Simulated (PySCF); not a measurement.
# Single-point calculation of Si₂H₅OF

Si₂H₅OF, computed with CCSD(T)/6-31G*, RHF (PySCF 2.14.0).

The geometry comes from this level: PBE0-D4/def2-TZVP.

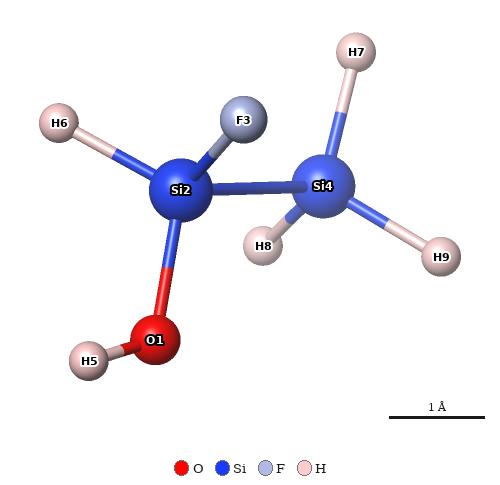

*The structure (ball-and-stick view, seen at a tilt; atoms are numbered from 1 in the order of the input).*

Bond lengths as drawn: F–Si 1.60 Å, H–O 0.96 Å, H–Si 1.49 Å, O–Si 1.64 Å and Si–Si 2.34 Å.

## The input (calc.py)
```python
# O[SiH](F)[SiH3]
from pyscf import gto, cc

system = gto.M(
    atom='''
O     -0.392500    -0.610800     1.768100
Si    -0.831500    -0.160600     0.257700
F     -1.775600     1.133800     0.319400
Si     1.135000     0.371100    -0.891700
H     -1.050500    -1.005600     2.343000
H     -1.664600    -1.215400    -0.380600
H      0.798700     0.860600    -2.255200
H      1.981700    -0.845200    -1.013900
H      1.887800     1.425600    -0.163800
''',
    max_memory=1860,
    basis='6-31g*',
    charge=0,
    spin=0,
    verbose=3,
)

mf = system.RHF()
mf.conv_tol = 1e-10
mf.kernel()
if not mf.converged:
    mf = mf.newton().run(mf.mo_coeff, mf.mo_occ)

mycc = cc.CCSD(mf, frozen=12)
mycc.kernel()
e_t = mycc.ccsd_t()
e_tot = mycc.e_tot + e_t
print(f'total energy: {e_tot:.8f} hartree')
```

Run as:
```bash
OMP_NUM_THREADS=1 python calc.py
```

## The program's output
```
converged SCF energy = -755.136895328553
E(CCSD) = -755.6795304573677  E_corr = -0.5426351288151348
CCSD(T) correction = -0.0105091535585335
total energy: -755.69003961 hartree
```

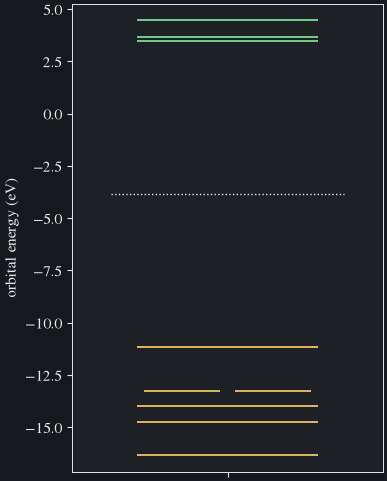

*Orbital energies near the frontier (SCF reference); the dotted line parts filled from empty levels, and levels within 0.02 eV of each other stand side by side.*

Highest filled −11.16 eV, lowest empty 3.46 eV, 14.62 eV apart.

## Key numbers

| quantity | value |
| --- | --- |
| outcome | converged |
| total energy | −755.690040 hartree |
| SCF energy | −755.136895 hartree |
| correlation energy | −0.553144 hartree |
| (T) correction | −0.010509 hartree |
| basis functions | 74 |
| T1 diagnostic | 0.013 |
| HOMO of the SCF reference | −11.16 eV |
| LUMO of the SCF reference | 3.46 eV |
| hardware | 1 thread of Arm Neoverse V2, 112 GiB of memory available, shared host |
| wall time | 14 s |
| peak memory | 0.27 GiB |
